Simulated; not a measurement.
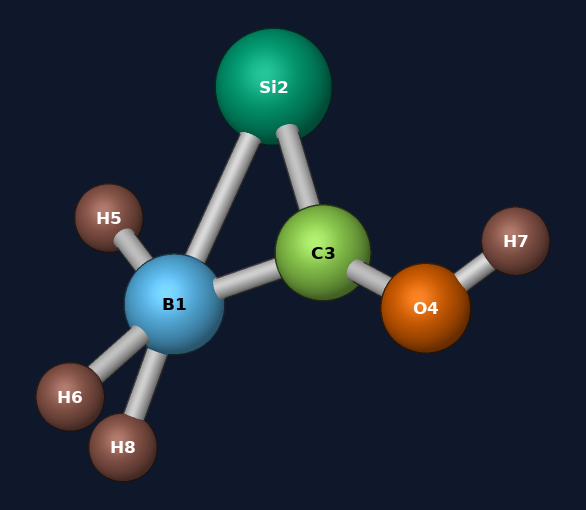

The questions are on Mulliken charges. State: charge +1, singlet. The geometry was computed by an optimisation with PBE0-D4/def2-TZVP. No frequency run is at hand to confirm it as a minimum. Level of theory: RKS PBE0-D4/def2-TZVP.

### Which atom carries the highest charge (most positive or least negative)?

H7 (0.37 e).

### And the lowest?

O4 (−0.28 e).

List the Mulliken charges.

| atom | value (e) |
| --- | --- |
| B1 | −0.23 |
| Si2 | 0.33 |
| C3 | 0.16 |
| O4 | −0.28 |
| H5 | 0.17 |
| H6 | 0.23 |
| H7 | 0.37 |
| H8 | 0.24 |

Mulliken values depend strongly on the basis set and can even reverse the polarity of a bond.

A run of the PBE0-D4/def2-TZVP calculation behind this (8 atoms in its input) took 61 s on 2 threads of Intel Xeon Platinum 8259CL. The host was shared, and the program was a development build.
